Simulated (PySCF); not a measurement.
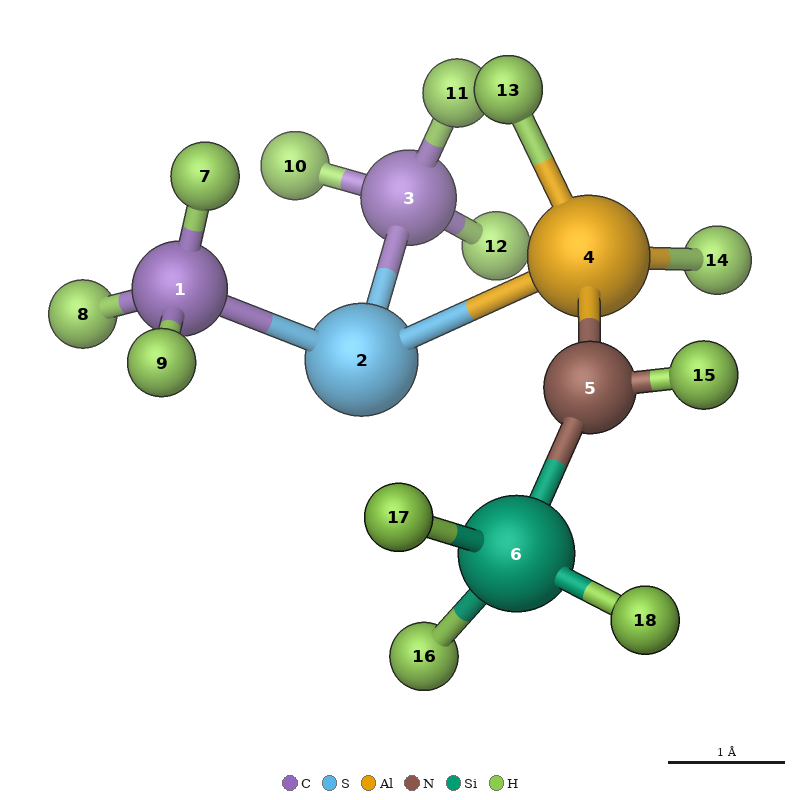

Orthographic view. Atoms fade into the background with distance from the viewer. Geometry: a frame of a GFN2-xTB molecular-dynamics simulation, not a minimum.

List the bonded neighbours of every atom.

C1: S2, H7, H8, H9
S2: C1, C3, Al4
C3: S2, H10, H11, H12
Al4: S2, N5, H13, H14
N5: Al4, Si6, H15
Si6: N5, H16, H17, H18
(terminal hydrogens appear only as neighbours)

Time and hardware: the PBE0/pcSseg-1 NMR shielding run behind this (18 atoms in its input) took 26 s of wall time on one thread of Intel Xeon Platinum 8488C, with a peak memory of 0.85 GiB. The host was shared, so the time is rough.
